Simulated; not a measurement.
# LiBr (001) on LaNiO3(001): work function and capacitance, part 2 of 5

Wanted: Δφ, ε and EOT of LiBr (001) on LaNiO3(001).

Plane-wave DFT, LDA, built-in PAW.

So far, work function, upper face (eV): step 2 (the bare metal) 6.42.

### Step 3. Film on the metal, relaxed, 17 atoms, units 1

System of this step: 1 unit of LiBr (001) on LaNiO3(001). The cell holds 17 atoms: 3 La, 9 O, 3 Ni, 1 Li and 1 Br. Its edges and angles: a = 3.889 Å, b = 3.889 Å, c = 30.065 Å, α = 90.0°, β = 90.0°, γ = 90.0°. Regions: metal, 15 atoms (3 La, 9 O and 3 Ni); film, 2 atoms (1 Li and 1 Br). Vacuum lies along c.

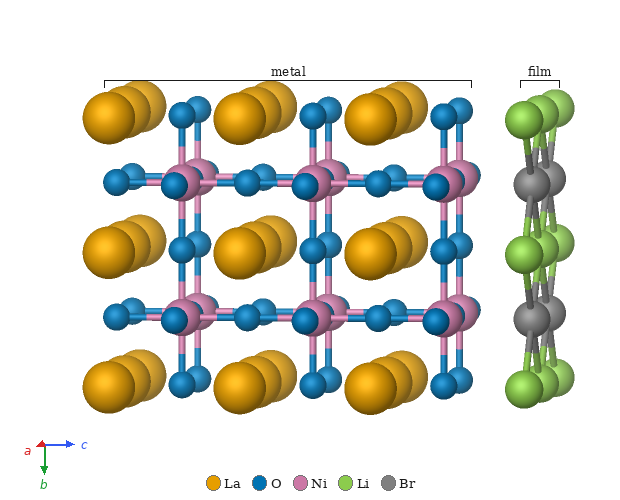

The cell of this step (lanthanum orange, oxygen blue, nickel pink, lithium green, bromine grey). 2×2×1 cells are drawn. Some periodic images of atoms are drawn too.

The structure is relaxed first, because levels and dipoles at a surface follow the positions of the outer atoms.

input.yaml reads:

```yaml
crystal:
  lattice:
    - [3.8890873, 0.0, 0.0]
    - [0.0, 3.8890873, 0.0]
    - [0.0, 0.0, 30.0649415685]
  atoms:
    - { symbol: La, position: [0.0, 0.0, 0.2993519871] }
    - { symbol: O, position: [0.5, 0.5, 0.2993519871] }
    - { symbol: Ni, position: [0.5, 0.5, 0.3625680858] }
    - { symbol: O, position: [0.0, 0.5, 0.3625680858] }
    - { symbol: O, position: [0.5, 0.0, 0.3625680858] }
    - { symbol: La, position: [0.0, 0.0, 0.4257841845] }
    - { symbol: O, position: [0.5, 0.5, 0.4257841845] }
    - { symbol: Ni, position: [0.5, 0.5, 0.4890002832] }
    - { symbol: O, position: [0.0, 0.5, 0.4890002832] }
    - { symbol: O, position: [0.5, 0.0, 0.4890002832] }
    - { symbol: La, position: [0.0, 0.0, 0.5522163819] }
    - { symbol: O, position: [0.5, 0.5, 0.5522163819] }
    - { symbol: Ni, position: [0.5, 0.5, 0.6154324806] }
    - { symbol: O, position: [0.0, 0.5, 0.6154324806] }
    - { symbol: O, position: [0.5, 0.0, 0.6154324806] }
    - { symbol: Li, position: [0.0, 0.0, 0.7006480129] }
    - { symbol: Br, position: [0.5, 0.5, 0.7006480129] }
kpoints:
  mp_grid: { grid: [10, 10, 1] }
hamiltonian:
  xc: lda
scf:
  occupations: { method: fermi_dirac, width: 0.1 }
  convergence: { dr2_threshold: 1.0e-09 }
efield:
  axis: 3
  dipole_correction: true
  ramp_position: 0.97
  ramp_width: 0.06
relax:
  f_tol: 0.01
  max_steps: 90
  constraints: [{ sites: [0, 1, 2, 3, 4] }]
output:
  write_potential: true
  write_density: true
  volumetric_format: npy
```

Launch:

```bash
$ dft run input.yaml --threads 4 --pin off --max-ram 12288MiB --backend cpu --events-out ev --progress --plain --runs-dir out
```

Numbers of over 12 decimals in the logs are rounded to 6 here.

Output:

```text
[...]
Crystal: 17 atoms, lattice volume = 454.732 Å³
Basis set: ecut = 420 eV, 8989 PW (Γ)
Bands: 93, of which v1, the nominal top of the filled ones, is band 76 counted from 1 (75 counted from 0)
Symmetry: 8 space group operations
[...]
k-points: 21 of 100
[...]
SCF iter   1: F=—  HF=-43451.200678 eV  |F-HF|=—  |Δ(HF+E_count)|=         —  Δρ=2.17e-2  dr2=6.04e0  ethr=1.77e-3  p=-0.162 e·Å  D=-6.45e-2 V/Å  ΔV_dip=1.94 eV  dr2_dipole=1.51e0  V_vac-E_F(+/−)=4.40/2.46 eV  ⟨swp⟩=8.0  Hψ=8526  notcnv=0
[...]
SCF iter  16: F=-43450.967707 eV  HF=-43450.967707 eV  |F-HF|=1.60e-10  |Δ(HF+E_count)|=   5.62e-9  Δρ=3.99e-7  dr2=9.37e-10  ethr=1.00e-12  p=-0.183 e·Å  D=-7.27e-2 V/Å  ΔV_dip=2.19 eV  dr2_dipole=9.66e-11  V_vac-E_F(+/−)=4.61/2.43 eV  ⟨swp⟩=8.2  Hψ=14142  notcnv=0
SCF 1 converged in 16 iterations: F = -43450.967707 eV  dr2 = 9.37e-10
[...]
relax step   1: F+E_penalty+E_count = -43450.96770716 eV  Δ(F+E_penalty+E_count) = +0.000e0 eV  max|allowed force component| = 1.277e0 eV/Å  Δτ_max = 0.0000 Å  (16 SCF iters, accepted)
[...]
SCF iter   1: F=—  HF=-43451.602142 eV  |F-HF|=—  |Δ(HF+E_count)|=         —  Δρ=2.22e-2  dr2=5.41e0  ethr=3.10e-3  p=-0.183 e·Å  D=-7.27e-2 V/Å  ΔV_dip=2.19 eV  dr2_dipole=1.23e0  V_vac-E_F(+/−)=4.72/2.53 eV  ⟨swp⟩=5.2  Hψ=4894  notcnv=0  defer=1
[...]
SCF iter  16: F=-43451.449581 eV  HF=-43451.449581 eV  |F-HF|=5.02e-10  |Δ(HF+E_count)|=   8.88e-9  Δρ=2.78e-7  dr2=6.47e-10  ethr=1.00e-12  p=-0.215 e·Å  D=-8.54e-2 V/Å  ΔV_dip=2.57 eV  dr2_dipole=1.80e-10  V_vac-E_F(+/−)=4.91/2.34 eV  ⟨swp⟩=7.1  Hψ=13093  notcnv=0
SCF 2 converged in 16 iterations: F = -43451.449581 eV  dr2 = 6.47e-10
relax step   2: F+E_penalty+E_count = -43451.44958082 eV  Δ(F+E_penalty+E_count) = -4.819e-1 eV  max|allowed force component| = 6.148e-1 eV/Å  Δτ_max = 0.1938 Å  (16 SCF iters, accepted)
[...]
SCF iter  15: F=-43451.634205 eV  HF=-43451.634205 eV  |F-HF|=5.46e-10  |Δ(HF+E_count)|=  7.20e-10  Δρ=2.57e-7  dr2=3.88e-10  ethr=1.00e-12  p=-0.234 e·Å  D=-9.31e-2 V/Å  ΔV_dip=2.80 eV  dr2_dipole=7.70e-11  V_vac-E_F(+/−)=5.11/2.31 eV  ⟨swp⟩=8.2  Hψ=11565  notcnv=0
SCF 3 converged in 15 iterations: F = -43451.634205 eV  dr2 = 3.88e-10
[...]
relax step   3: F+E_penalty+E_count = -43451.63420538 eV  Δ(F+E_penalty+E_count) = -1.846e-1 eV  max|allowed force component| = 4.960e-1 eV/Å  Δτ_max = 0.1974 Å  (15 SCF iters, accepted)
[... from here on, the SCF cycles and remarks between the steps are left out ...]
relax step   4: F+E_penalty+E_count = -43451.77203871 eV  Δ(F+E_penalty+E_count) = -1.378e-1 eV  max|allowed force component| = 5.063e-1 eV/Å  Δτ_max = 0.1954 Å  (14 SCF iters, accepted)
relax step   5: F+E_penalty+E_count = -43451.89756780 eV  Δ(F+E_penalty+E_count) = -1.255e-1 eV  max|allowed force component| = 5.400e-1 eV/Å  Δτ_max = 0.1955 Å  (14 SCF iters, accepted)
relax step   6: F+E_penalty+E_count = -43452.00370617 eV  Δ(F+E_penalty+E_count) = -1.061e-1 eV  max|allowed force component| = 4.619e-1 eV/Å  Δτ_max = 0.1954 Å  (14 SCF iters, accepted)
relax step   7: F+E_penalty+E_count = -43452.10030133 eV  Δ(F+E_penalty+E_count) = -9.660e-2 eV  max|allowed force component| = 3.814e-1 eV/Å  Δτ_max = 0.1928 Å  (12 SCF iters, accepted)
relax step   8: F+E_penalty+E_count = -43452.17478943 eV  Δ(F+E_penalty+E_count) = -7.449e-2 eV  max|allowed force component| = 1.916e-1 eV/Å  Δτ_max = 0.1950 Å  (13 SCF iters, accepted)
relax step   9: F+E_penalty+E_count = -43452.22647956 eV  Δ(F+E_penalty+E_count) = -5.169e-2 eV  max|allowed force component| = 1.828e-1 eV/Å  Δτ_max = 0.1946 Å  (13 SCF iters, accepted)
relax step  10: F+E_penalty+E_count = -43452.23080636 eV  Δ(F+E_penalty+E_count) = -4.327e-3 eV  max|allowed force component| = 3.549e-1 eV/Å  Δτ_max = 0.0857 Å  (12 SCF iters, accepted)
relax step  11: F+E_penalty+E_count = -43452.23530757 eV  Δ(F+E_penalty+E_count) = -4.501e-3 eV  max|allowed force component| = 5.037e-2 eV/Å  Δτ_max = 0.0180 Å  (11 SCF iters, accepted)
SCF iter   1: F=—  HF=-43452.235801 eV  |F-HF|=—  |Δ(HF+E_count)|=         —  Δρ=7.26e-4  dr2=6.31e-4  ethr=2.92e-5  p=-0.311 e·Å  D=-1.24e-1 V/Å  ΔV_dip=3.72 eV  dr2_dipole=8.06e-5  V_vac-E_F(+/−)=6.12/2.40 eV  ⟨swp⟩=2.0  Hψ=2630  notcnv=0
[...]
SCF iter  10: F=-43452.235611 eV  HF=-43452.235611 eV  |F-HF|=2.04e-10  |Δ(HF+E_count)|=   2.15e-9  Δρ=1.48e-7  dr2=1.46e-10  ethr=1.00e-12  p=-0.311 e·Å  D=-1.24e-1 V/Å  ΔV_dip=3.72 eV  dr2_dipole=4.24e-14  V_vac-E_F(+/−)=6.12/2.40 eV  ⟨swp⟩=8.4  Hψ=12366  notcnv=0
SCF 12 converged in 10 iterations: F = -43452.235611 eV  dr2 = 1.46e-10
relax step  12: F+E_penalty+E_count = -43452.23561134 eV  Δ(F+E_penalty+E_count) = -3.038e-4 eV  max|allowed force component| = 3.810e-3 eV/Å  Δτ_max = 0.0091 Å  (10 SCF iters, accepted)
NSCF: frozen V_eff on 21 k-points
the band table was solved once a step of the walk had ended and its energy, with any forces and stress, was formed, with the checks that follow a solve (8740 applications of the Hamiltonian). They found nothing against the state; the energy, forces and stress were not computed again (output.eigenvalues in the input reference)
[...]
SCF converged after 10 iterations
Free energy (F): -43452.235611 eV
[...]
Internal energy: -43452.009201 eV  (E = F + TS)
E sigma→0 (E₀):  -43452.122406 eV
Entropy (-TS):   -0.226411 eV (-13.318 meV/atom)
Fermi energy:    2.854812 eV
Dipole field:    D = -0.123854 V/Å  (p = -0.311246 e·Å, saw-weighted, corrected)
Work function:   Φ+ = 6.1204 eV   Φ− = 2.3966 eV
[...]
--- Forces (eV/Å), atoms counted from 1 ---
  atom   1  La    -0.00000000     0.00000000     4.27477640
  atom   2  O     -0.00000000     0.00000000    -1.44556547
  atom   3  Ni     0.00000000     0.00000000    -0.39727723
  atom   4  O      0.00000000     0.00000000    -1.21631025
  atom   5  O      0.00000000     0.00000000    -1.21631025
  atom   6  La     0.00000000     0.00000000    -0.00046529
  atom   7  O      0.00000000     0.00000000    -0.00381006
  atom   8  Ni     0.00000000     0.00000000     0.00108583
  atom   9  O      0.00000000     0.00000000     0.00158526
  atom  10  O      0.00000000     0.00000000     0.00158526
  atom  11  La     0.00000000     0.00000000     0.00244705
  atom  12  O     -0.00000000     0.00000000    -0.00011068
  atom  13  Ni     0.00000000     0.00000000     0.00180494
  atom  14  O      0.00000000     0.00000000    -0.00239957
  atom  15  O      0.00000000     0.00000000    -0.00239957
  atom  16  Li    -0.00000000     0.00000000    -0.00066234
  atom  17  Br     0.00000000     0.00000000     0.00217747
  max |Σ_I F_I| component: 1.52e-4 eV/Å
--- Band table (eV; the first three rows and the last of 21) ---
  k-point 0: bands = [... 72 lower, 1.9705, 2.2501, 2.2568, 2.2568, 2.6102, 2.6102, 2.7457, 3.0847, ... 13 higher]
  k-point 1: bands = [... 72 lower, 2.0919, 2.2575, 2.2589, 2.4783, 2.5462, 2.5887, 2.9281, 3.2554, ... 13 higher]
  k-point 2: bands = [... 72 lower, 2.1678, 2.2649, 2.3813, 2.4345, 2.5432, 2.8615, 3.2910, 3.6111, ... 13 higher]
  k-point 20: bands = [... 72 lower, 2.6404, 2.6521, 3.1607, 3.9399, 3.9399, 4.1522, 4.1686, 4.1686, ... 13 higher]
--- Relaxed structure (12 steps of the walk, 12 accepted, 0 SCFs on fresh bases) ---
  F+E_penalty+E_count = -43452.23561134 eV   max|allowed force component| = 3.810e-3 eV/Å
  atoms:
    - { symbol: La, position: [0.0, 0.0, 0.2993519871] }
    - { symbol: O, position: [0.5, 0.5, 0.2993519871] }
    - { symbol: Ni, position: [0.5, 0.5, 0.362568] }
    - { symbol: O, position: [0.0, 0.5, 0.362568] }
    - { symbol: O, position: [0.5, 0.0, 0.362568] }
    - { symbol: La, position: [0, 0.0, 0.425788] }
    - { symbol: O, position: [0.5, 0.5, 0.423181] }
    - { symbol: Ni, position: [0.5, 0.5, 0.484720] }
    - { symbol: O, position: [0, 0.5, 0.482695] }
    - { symbol: O, position: [0.5, 0.0, 0.482695] }
    - { symbol: La, position: [0, 0.0, 0.547205] }
    - { symbol: O, position: [0.5, 0.5, 0.545133] }
    - { symbol: Ni, position: [0.5, 0.5, 0.607773] }
    - { symbol: O, position: [0, 0.5, 0.601932] }
    - { symbol: O, position: [0.5, 0.0, 0.601932] }
    - { symbol: Li, position: [0, 0.0, 0.646361] }
    - { symbol: Br, position: [0.5, 0.5, 0.684260] }
```

The job ended after 7.8 min (4 threads of Arm Neoverse V1, shared host; peak memory 1.5 GiB; 30 min of CPU time).

Step by step:

```
step  energy less that of the first step (eV)  largest force component (eV/Å)
   1                                   0.0000                          1.2766
   2                                  -0.4819                          0.6148
   3                                  -0.6665                          0.4960
   4                                  -0.8043                          0.5063
   5                                  -0.9299                          0.5400
   6                                  -1.0360                          0.4619
   7                                  -1.1326                          0.3814
   8                                  -1.2071                          0.1916
   9                                  -1.2588                          0.1828
  10                                  -1.2631                          0.3549
  11                                  -1.2676                          0.0504
  12                                  -1.2679                          0.0038
```

The run keeps the 8 symmetry operations that it works with, so distortions that break them were not tested.

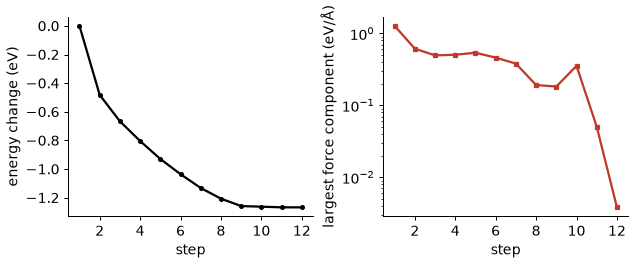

Energy and largest force along the relaxation.

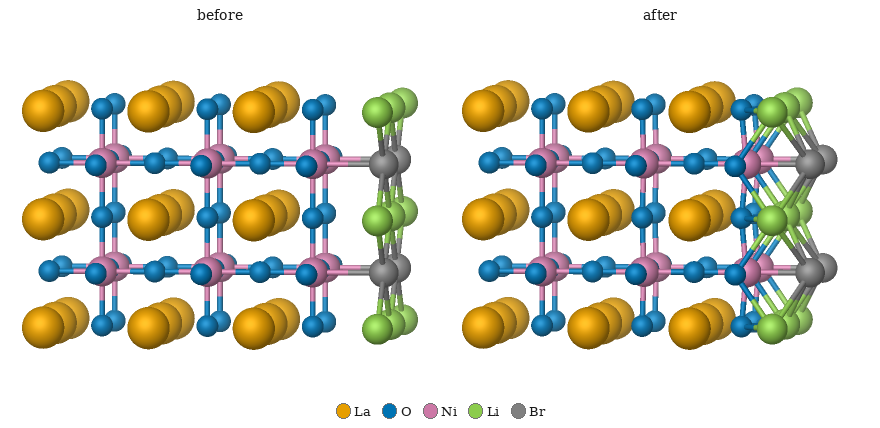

The structure before and after the relaxation, drawn at the same scale.

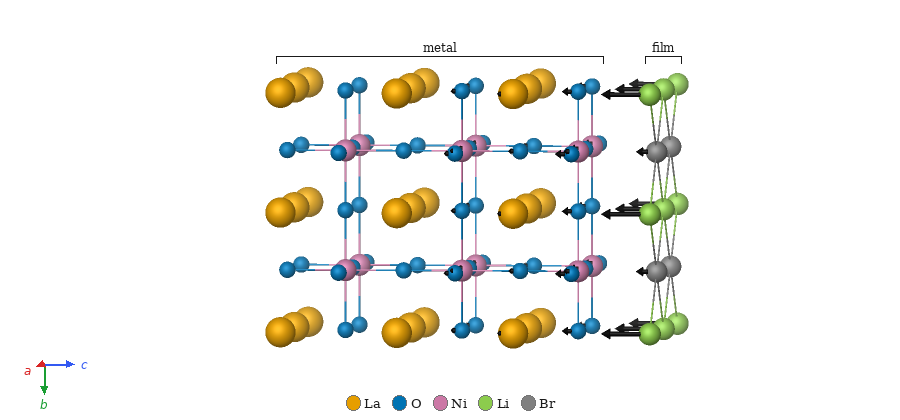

Displacements in the relaxation, scaled; the longest in the cell stands for 1.63 Å. 2×2×1 cells are drawn. Some periodic images of atoms are drawn too.

The atoms that moved most (Å):

```csv
atom,dx,dy,dz,length
Li16,0.000,0.000,-1.632,1.632
Br17,0.000,0.000,-0.493,0.493
O15,0.000,0.000,-0.406,0.406
O14,0.000,0.000,-0.406,0.406
Ni13,0.000,0.000,-0.230,0.230
O12,0.000,0.000,-0.213,0.213
O10,0.000,0.000,-0.190,0.190
O9,0.000,0.000,-0.190,0.190
```

Final coordinates:

```cif
data_structure
_symmetry_space_group_name_H-M 'P 1'
_symmetry_Int_Tables_number 1
_cell_length_a 3.8891
_cell_length_b 3.8891
_cell_length_c 30.0649
_cell_angle_alpha 90.000
_cell_angle_beta 90.000
_cell_angle_gamma 90.000
_cell_volume 454.73
loop_
_atom_site_label
_atom_site_type_symbol
_atom_site_fract_x
_atom_site_fract_y
_atom_site_fract_z
_atom_site_occupancy
La1 La 0.00000 0.00000 0.29935 1
O2 O 0.50000 0.50000 0.29935 1
Ni3 Ni 0.50000 0.50000 0.36257 1
O4 O 0.00000 0.50000 0.36257 1
O5 O 0.50000 0.00000 0.36257 1
La6 La 0.00000 0.00000 0.42579 1
O7 O 0.50000 0.50000 0.42318 1
Ni8 Ni 0.50000 0.50000 0.48472 1
O9 O 0.00000 0.50000 0.48270 1
O10 O 0.50000 0.00000 0.48270 1
La11 La 0.00000 0.00000 0.54720 1
O12 O 0.50000 0.50000 0.54513 1
Ni13 Ni 0.50000 0.50000 0.60777 1
O14 O 0.00000 0.50000 0.60193 1
O15 O 0.50000 0.00000 0.60193 1
Li16 Li 0.00000 0.00000 0.64636 1
Br17 Br 0.50000 0.50000 0.68426 1
```

This step gave:

- energy at zero smearing: -43452.1224 eV
- work function, upper face: 6.120 eV
- work function, lower face: 2.397 eV
- dipole along the normal: -0.3112 e·Å
- step between the vacuum levels: 3.724 eV

Running mean over 3.801 and then 2.75 Å of the planar mean; the ramp of the sawtooth is left out. Electron's electrostatic potential energy less the Fermi level against z:

```csv
z (Å),electron's electrostatic potential energy less the Fermi level (eV)
4,2.34
6,1.17
8,-3.50
10,-7.09
12,-7.27
14,-7.19
16,-6.98
18,-5.67
20,-1.97
22,3.08
24,5.92
26,6.12
```

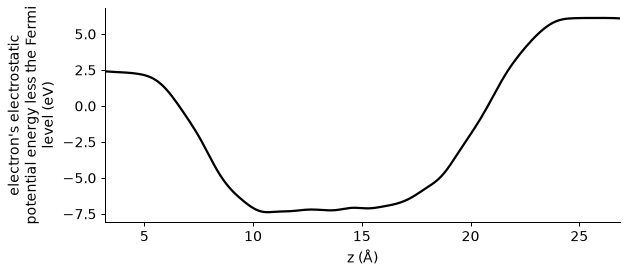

Electron's electrostatic potential energy less the Fermi level against z.

The relaxation took 12 steps and lowered the energy by 1.3 eV; the largest force on the free atoms ends at 0.0038 eV/Å.

The work function is now 6.12 eV, -0.30 eV from the bare metal.

### Step 4. Atoms held, 17 atoms, units 1, field 0.1 V/Å

A sawtooth potential applies the field, turning back in the middle of the vacuum. With the dipole correction the typed value is the field outside the slab. The induced dipole is small, so the SCF threshold is tight.

input.yaml reads:

```yaml
crystal:
  lattice:
    - [3.8890873, 0.0, 0.0]
    - [0.0, 3.8890873, 0.0]
    - [0.0, 0.0, 30.0649415685]
  atoms:
    - { symbol: La, position: [0.0, 0.0, 0.2993519871] }
    - { symbol: O, position: [0.5, 0.5, 0.2993519871] }
    - { symbol: Ni, position: [0.5, 0.5, 0.3625680858] }
    - { symbol: O, position: [0.0, 0.5, 0.3625680858] }
    - { symbol: O, position: [0.5, 0.0, 0.3625680858] }
    - { symbol: La, position: [0.0, 0.0, 0.425788095] }
    - { symbol: O, position: [0.5, 0.5, 0.4231805868] }
    - { symbol: Ni, position: [0.5, 0.5, 0.4847201471] }
    - { symbol: O, position: [0.0, 0.5, 0.4826951509] }
    - { symbol: O, position: [0.5, 0.0, 0.4826951509] }
    - { symbol: La, position: [0.0, 0.0, 0.5472048416] }
    - { symbol: O, position: [0.5, 0.5, 0.5451332297] }
    - { symbol: Ni, position: [0.5, 0.5, 0.6077734483] }
    - { symbol: O, position: [0.0, 0.5, 0.6019323379] }
    - { symbol: O, position: [0.5, 0.0, 0.6019323379] }
    - { symbol: Li, position: [0.0, 0.0, 0.6463608184] }
    - { symbol: Br, position: [0.5, 0.5, 0.6842599242] }
kpoints:
  mp_grid: { grid: [10, 10, 1] }
hamiltonian:
  xc: lda
scf:
  occupations: { method: fermi_dirac, width: 0.1 }
  convergence: { dr2_threshold: 1.0e-10 }
efield:
  axis: 3
  dipole_correction: true
  ramp_position: 0.947
  ramp_width: 0.0606
  amplitude: 0.1
output:
  write_potential: true
  write_density: true
  volumetric_format: npy
```

Output:

```text
[...]
Crystal: 17 atoms, lattice volume = 454.732 Å³
Basis set: ecut = 420 eV, 8989 PW (Γ)
Bands: 93, of which v1, the nominal top of the filled ones, is band 76 counted from 1 (75 counted from 0)
Symmetry: 8 space group operations
[...]
k-points: 21 of 100
[...]
SCF iter   1: F=—  HF=-43466.836590 eV  |F-HF|=—  |Δ(HF+E_count)|=         —  Δρ=9.64e-2  dr2=1.20e2  ethr=3.10e-3  p=0.121 e·Å  D=4.81e-2 V/Å  ΔV_dip=-1.45 eV  dr2_dipole=1.04e1  V_vac-E_F(+/−)=9.81/8.51 eV  ⟨swp⟩=7.3  Hψ=8621  notcnv=0  defer=65
[...]
SCF iter  28: F=-43452.211157 eV  HF=-43452.211157 eV  |F-HF|=1.24e-10  |Δ(HF+E_count)|=  2.40e-10  Δρ=1.04e-7  dr2=6.67e-11  ethr=1.00e-12  p=-0.178 e·Å  D=-7.07e-2 V/Å  ΔV_dip=2.13 eV  dr2_dipole=1.34e-11  V_vac-E_F(+/−)=6.76/1.88 eV  ⟨swp⟩=19.0  Hψ=10253  notcnv=0
SCF 1 converged in 28 iterations: F = -43452.211157 eV  dr2 = 6.67e-11
[...]
SCF converged after 28 iterations
Free energy (F): -43452.211157 eV
[...]
Internal energy: -43451.983458 eV  (E = F + TS)
E sigma→0 (E₀):  -43452.097307 eV
Entropy (-TS):   -0.227699 eV (-13.394 meV/atom)
Fermi energy:    2.887827 eV
Dipole field:    D = -0.070732 V/Å  (p = -0.177751 e·Å, saw-weighted, corrected)
Work function:   not extracted (applied field tilts the vacuum); planar V_es + V_field profile in the machine report
[...]
--- Band table (eV; the first three rows and the last of 21) ---
  k-point 0: bands = [... 72 lower, 2.0074, 2.2857, 2.2998, 2.2998, 2.6448, 2.6448, 2.7696, 3.0989, ... 13 higher]
  k-point 1: bands = [... 72 lower, 2.1284, 2.2961, 2.3008, 2.5101, 2.5795, 2.6236, 2.9491, 3.2758, ... 13 higher]
  k-point 2: bands = [... 72 lower, 2.2022, 2.3082, 2.4161, 2.4687, 2.5792, 2.8849, 3.3134, 3.6549, ... 13 higher]
  k-point 20: bands = [... 72 lower, 2.6735, 2.6850, 3.1968, 3.9842, 3.9842, 4.1958, 4.2116, 4.2116, ... 13 higher]
```

Elapsed: 2.6 min, on 4 threads; peak memory 1.7 GiB; 10 min of CPU time.

This step gave:

- energy at zero smearing: -43452.0973 eV
- dipole along the normal: -0.1778 e·Å

The dipole is -0.178 e·Å.

(Part 2 of 5 ends here.)

[Logs are printed without paths, hosts, clocks, repeated set-up lines and the standing remarks that a program may print on its own settings, such as how far it seeks lower states.]

[Hosts, paths, dates, database ids (printed as entryN), source tags and the programs' standing remarks are cut or masked in the printed files.]

[Maps of the electrostatic potential energy from the program leave out the sawtooth potential of an applied field or a dipole correction, so their vacuum need not be flat; planar profiles and work functions include it.]
